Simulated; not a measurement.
# BeSe (model cell, started as CsCl type): following an unstable mode, part 3 of 3

Wanted: the energy along a soft mode of BeSe (model cell, started as CsCl type) and the structure at the end.

DFT PBEsol, scalar-relativistic, plane waves, PAW; PAW set soft_1.

So far. Step 5 (Energy along the mode, all amplitudes (two of the runs …): The lowest of the steps tried is the last one, at 0.6 Å, 149 meV/atom below the parent; the bottom of the well need not coincide with a step. Step 7 (The new phase in its own primitive cell): The largest force component left is 0.19 meV/Å and the pressure is -0.002 GPa, within the tolerances set. The cell now holds 23.93 Å³/atom. The relaxed cell has a = 4.577, c = 4.569 Å (conventional setting).

The structure was built from a prototype and need not be the compound's stable phase.

### Step 8. Modes of the new phase, k-mesh 10×10×10

A relaxed structure may still be a saddle point, so its zone-centre modes are computed. No field response is asked, since the mesh shows no gap.

File input.yaml:

```yaml
crystal:
  lattice:
    - [4.5773251542, 0.0, 0.0]
    - [0.0, 4.5773251542, 0.0]
    - [0.0, 0.0, 4.5685806611]
  atoms:
    - { symbol: Be, position: [0.5, 0.0, 0.4626367731] }
    - { symbol: Be, position: [0.0, 0.5, 0.5373632269] }
    - { symbol: Se, position: [0.0, 0.0, 0.5] }
    - { symbol: Se, position: [0.5, 0.5, 0.5] }
kpoints:
  mp_grid: { grid: [10, 10, 10] }
hamiltonian:
  xc: pbesol
  pseudopotentials: { kind: paw, paw: { folder: soft_1 }, xc_functional: pbe }
scf:
  occupations: { method: methfessel_paxton, width: 0.2 }
output:
  eigenvalues: true
phonons:
  method: dfpt
```

Started as:

```sh
> dft run input.yaml --threads 4 --pin off --max-ram 10240MiB --backend cpu --events-out ev --progress --plain --runs-dir out
```

Numbers of over 12 decimals in the logs are rounded to 6 here.

Output:

```text
zone centre: on kpoints.mp_grid the ground state, and the responses unless they are solved on pairs of k-points, stand on 216 of the mesh's 1000 k-points, reduced under 4 symmetry operations, with k and −k counted as one. Each operation leaves every solved displacement unchanged or reverses it
[...]
Crystal: 4 atoms, lattice volume = 95.720 Å³
Basis set: ecut = 420 eV, 1863 PW (Γ), exchange–correlation on 64×64×64 points (8 copies of the dense FFT grid, shifted against one another)
Bands: 22, of which v1, the nominal top of the filled ones, is band 18 counted from 1 (17 counted from 0)
Symmetry: 16 space group operations
k-points: 216 of 1000 (irreducible under 4 space group operations, time reversal used)
[...]
SCF iter   1: F=—  HF=-11029.260437 eV  |F-HF|=—  |Δ(HF+E_count)|=         —  Δρ=2.61e-2  dr2=1.05e0  ethr=3.10e-3  ⟨swp⟩=5.2  Hψ=21627  notcnv=0
[...]
SCF iter   9: F=-11028.982784 eV  HF=-11028.982784 eV  |F-HF|=0.00e0  |Δ(HF+E_count)|=  4.26e-10  S|Δr|=    0.00e0  Δρ=5.36e-8  dr2=3.80e-12  ethr=1.00e-12  ⟨swp⟩=6.2  Hψ=22442  notcnv=0
SCF 1 converged in 9 iterations: F = -11028.982784 eV  dr2 = 3.80e-12
[...]
DFPT response loops at Γ: preconditioner auto → none (partly filled bands, converged f_vac=0.228); β = 0.50; Broyden in place of MSR1
SCF converged after 9 iterations
[...]
Free energy (F): -11028.982784 eV
[...]
Internal energy: -11028.977373 eV  (E = F + TS)
E sigma→0 (E₀):  -11028.981431 eV
Entropy (-TS):   -0.005411 eV (-1.353 meV/atom)
Fermi energy:    4.053752 eV
Step filling:    the computed levels leave a gap of 0.0000 eV = 0.0 smearing widths at the electron count; against every level under it full and every level over it empty, smearing changes F+E_penalty+E_count by -3.349 meV and its σ→0 estimate by -1.997 meV
[...]
--- Band table (eV; the first three rows and the last of 216) ---
  k-point 0: bands = [... 14 lower, 0.8067, 2.3179, 2.3179, 3.6061, 3.7666, 5.7924, 7.9217, 9.0890]
  k-point 1: bands = [... 14 lower, 0.6842, 2.3213, 2.3213, 3.6281, 3.7085, 5.9812, 7.9332, 9.0478]
  k-point 2: bands = [... 14 lower, 0.3975, 2.3305, 2.3305, 3.5624, 3.6893, 6.4120, 7.8845, 9.1049]
  k-point 215: bands = [... 14 lower, 1.8606, 1.8606, 4.4238, 4.4238, 4.9451, 4.9451, 8.1857, 8.1857]
--- Phonons (Γ-DFPT): 4 representative perturbations + reference, on 216 of 1000 k-points (Σ response iterations 12) ---
  k mesh reduced under 4 symmetry operations, with k and −k counted as one. Each operation leaves every solved displacement unchanged or reverses it
  ASR residual: 2.308e-4 → 0.000e0 eV/Å²; symmetrization residual: 9.747e-7 eV/Å²
  ASR residual per site (eV/Å²): 2.31e-4 2.31e-4 4.91e-5 4.91e-5
  Γ frequencies (cm⁻¹): -97.69 0.00 0.00 0.00 106.29 119.48 119.48 184.22 229.80 229.80 320.41 320.41
  non-analytic LO–TO correction: not included (Born effective charges unavailable; polar crystals: no LO–TO splitting at Γ)
```

Wall time 41 s (4 threads of Intel Xeon Platinum 8488C (Sapphire Rapids), shared host); peak memory 1.7 GiB.

This step gave:

| Property | Result |
| --- | --- |
| sum-rule residual before enforcement | 2.31e-4 eV/Å² |
| point group | 4/mmm |
| highest optical mode at the zone centre (no LO-TO term) | 320.4 cm⁻¹ |
| lowest optical zone-centre mode | -97.69 cm⁻¹ |

Patterns of degenerate modes are one choice out of their space. The modes at Γ (shares of kinetic energy by element, %) (negative means imaginary):

```
mode  frequency (cm⁻¹)  symmetry  Be %  Se %
   1             -97.7       B1g     0   100
   2               0.0  acoustic    10    90
   3               0.0  acoustic    10    90
   4               0.0  acoustic    10    90
   5             106.3       A1g   100     0
   6             119.5        Eg    15    85
   7             119.5        Eg    15    85
   8             184.2       A2u    90    10
   9             229.8        Eu    90    10
  10             229.8        Eu    90    10
  11             320.4        Eg    85    15
  12             320.4        Eg    85    15
```

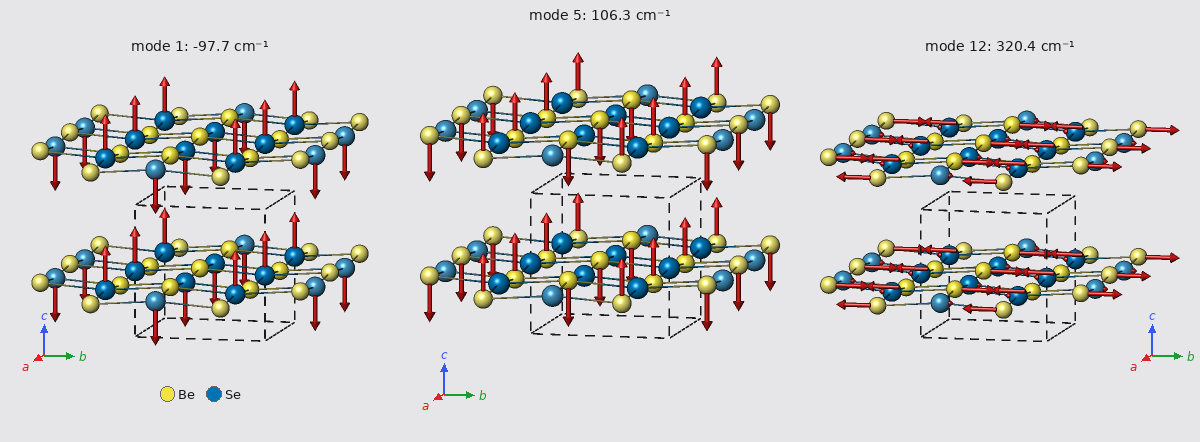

Displacement patterns of modes 1, 5 and 12 at Γ; arrows are exaggerated. 2×1×2 cells are drawn. Some periodic images of atoms are drawn too.

Before it was imposed, the acoustic sum rule was missed by 2.3e-4 eV/Å². Small misses are needed for a sound result but don't prove that mesh and cutoff are converged. The lowest optical mode is imaginary, 97.7i cm⁻¹, so the energy falls along it.

### Step 9. The phases reached

The phases reached along the modes that were followed are set side by side.

Energies are those of the first relaxation, on the mesh of the frozen mode; space group, volume and gap are those of the last relaxation. Phases, by row:

```
                mode frozen in  space group  energy from parent (meV/atom)  volume (Å³/atom)  gap on mesh (eV)  lowest zone-centre optical mode (cm⁻¹)  largest shift (Å)
                        parent        Pm-3m                              0             14.41                 0                                       –                  –
q = (0, -0.5, -0.5), 295i cm⁻¹       P4/nmm                          -1144             19.17             2.676                                   130.2              1.605
q = (0, -0.5, -0.5), 283i cm⁻¹       P4/nmm                         -420.7             23.93                 0                                   -97.7              2.114
```

### Step 10. Summary of results

```yaml
unstable_mode_of_the_parent: q = (0, -0.5, -0.5), 284i cm⁻¹
depth_at_the_lowest_point_sampled: 149 meV/atom
largest_atomic_shift_at_that_point: 0.6 Å
space_group_reached_within_0p01_a: P4/nmm
energy_gained_over_the_parent_first_relaxation_on_the_mesh_of_the_frozen_mode: 421 meV/atom
volume_per_atom_phase_reached: 23.9 Å³
lowest_optical_zone_centre_mode_phase_reached: -97.7 cm⁻¹
highest_optical_mode_at_the_zone_centre_no_lo_to_term_phase_reached: 320 cm⁻¹
```

In words: Along this mode the structure falls into P4/nmm, 421 meV/atom below the parent. At the parent's cell the well is 149.1 meV/atom deep on the steps tried, with its lowest point at a shift of 0.6 Å. That is the last step tried, so the steps alone don't bracket the bottom of the well. Relaxing atoms and cell changes the gain by +271.59 meV/atom against the lowest step (energies at zero smearing). Most of the total comes from this relaxation. The new phase still has an imaginary mode at the zone centre of its cell, so it is a saddle point on the way to a lower structure. Of the 2 patterns followed to their end from this parent, this one ends 723 meV/atom above the lowest, P4/nmm. Each path keeps the symmetry of its pattern, so a lower phase may lie along a pattern not tried. With no gap, or one that is small against the smearing, the frequencies hang on the k mesh and the smearing, most of all near Kohn anomalies. The PAW files were made for PBE and serve the other functionals too. The starting cell was built on a prototype and not taken from a measurement, so the phase need not exist.

[Logs are printed without paths, hosts, clocks, repeated set-up lines and the standing remarks that a program may print on its own settings, such as how far it seeks lower states.]

[Hosts, paths, dates, database ids (printed as entryN), source tags and the programs' standing remarks are cut or masked in the printed files.]
